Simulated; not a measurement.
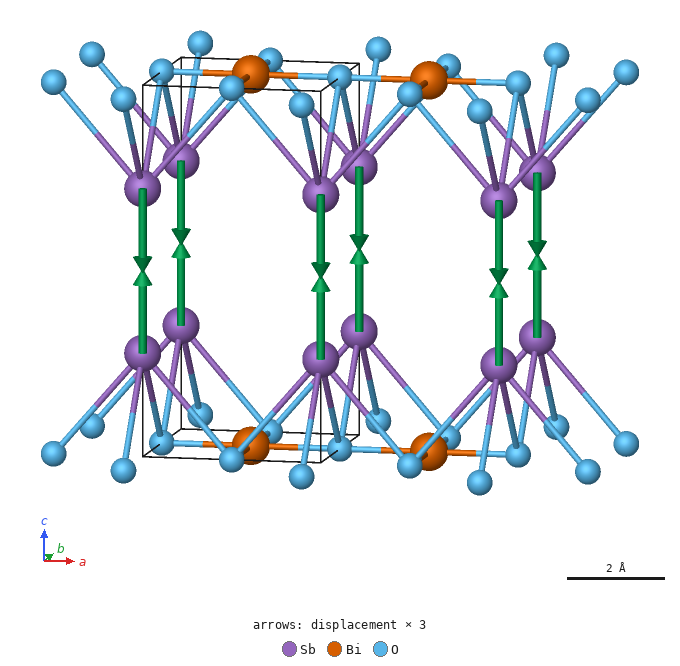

A relaxation of crystalline BiSb2O2 (a generated structure, set up in P4/mmm) (coarse preliminary run). The starting structure is drawn; green arrows show the displacements (the part carried along by the change of the cell is left out), magnified 3 times.

A ball-and-stick model of the cell of the calculation, repeated 2 × 1 × 1 with one cell outlined, seen slightly off an axis.

The calculation used DFT PBE, scalar-relativistic, plane waves, PAW.

The input:
```yaml
crystal:
  lattice:
    - [3.76585944, 0.0, 0.0]
    - [0.0, 3.76585944, 0.0]
    - [0.0, 0.0, 7.77432099]
  atoms:
    - { symbol: Sb, position: [0.0, 0.0, 0.27850834] }
    - { symbol: Sb, position: [0.0, 0.0, 0.72149166] }
    - { symbol: Bi, position: [0.5, 0.5, 0.0] }
    - { symbol: O, position: [0.0, 0.5, 0.0] }
    - { symbol: O, position: [0.5, 0.0, 0.0] }
basis:
  ecutwfc: 420
kpoints:
  mp_grid: { grid: [4, 4, 2] }
hamiltonian:
  xc: pbe
scf:
  occupations: { method: gaussian, width: 0.1 }
  lower_state_search: "off"
output:
  forces: true
  stress: true
  eigenvalues: true
relax:
  adjacent_minimum: "off"
  f_tol: 0.04
  max_steps: 70
  cell: { stress_tol: 0.4 }
```

Command:
```bash
dft run input.yaml --threads 1 --pin off --max-ram 2560MiB --backend cpu --events-out ev --progress --plain --runs-dir out
```

**What did the optimiser do to the structure, and how much energy did it gain?**

The largest moves relative to the cell, 0.59 Å, are those of Sb1 and Sb2. Sb2 goes along −c. Bi and O stay in place. The drawn cell changes as follows: a = b 3.766 → 4.177 Å (+10.9 %), c 7.774 → 8.794 Å (+13.1 %); the volume changes by +39.2 %. Among the contacts that change: Sb1–O4 2.869 → 3.690 Å, Sb1–Sb2 3.444 → 2.710 Å, Bi3–O4 1.883 → 2.089 Å. The space group stays P4/mmm (No. 123). Over 9 accepted moves (11 points after the start) the energy falls by 850 meV per atom. The largest force component goes from 2.9 to 0.015 eV/Å. Pressure: 27.95 GPa at the start and 0.06 GPa at the end. At 2 points the geometry stayed and the basis and grid were re-selected for the new cell (energy shift of 32.5 meV per atom at most each time).

Limits of the set-up: the k-point mesh may be coarse for a cell with partly filled bands; without a dispersion correction the spacing of layers or molecules that only dispersion holds together is unreliable.

The PBE cell relaxation behind this (5 atoms in its input) took 1.8 min of wall time on one thread of Intel Xeon at 2.5 GHz (Skylake/Cascade Lake), with a peak memory of 0.45 GiB. The host was shared, so the time is rough. The program was a development build.
